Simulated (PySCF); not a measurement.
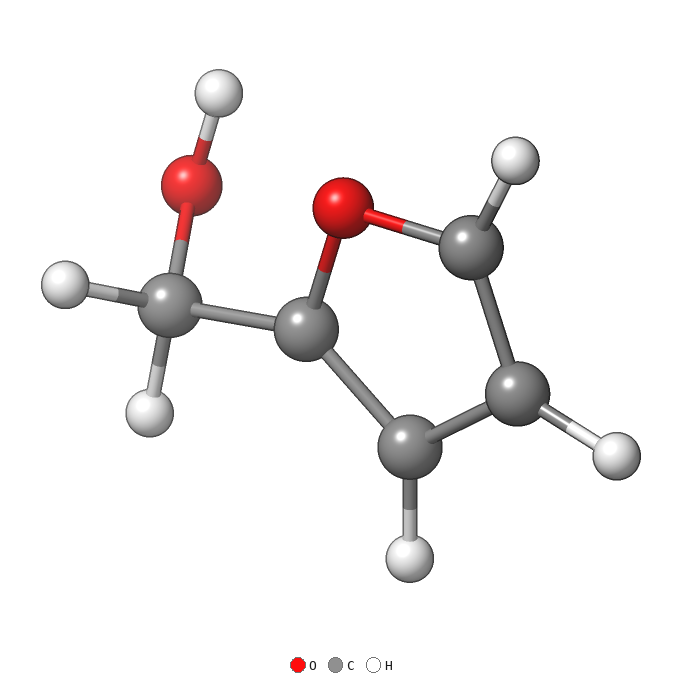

Computed geometry: PBE0-D3(BJ)/def2-SVP optimisation. No frequency run is at hand to confirm it as a minimum. Method: PBE0/pcSseg-0, gas phase (PySCF 2.14.0).

### What is the HOMO energy (Kohn–Sham orbital)?

−6.94 eV.

### What is the dipole moment?

2.11 D.

### Give the HOMO–LUMO gap at this level.

6.99 eV.

Timing: the PBE0/pcSseg-0 NMR shielding run behind this (13 atoms in its input) took 5.2 s of wall time on one thread (processor not recorded).
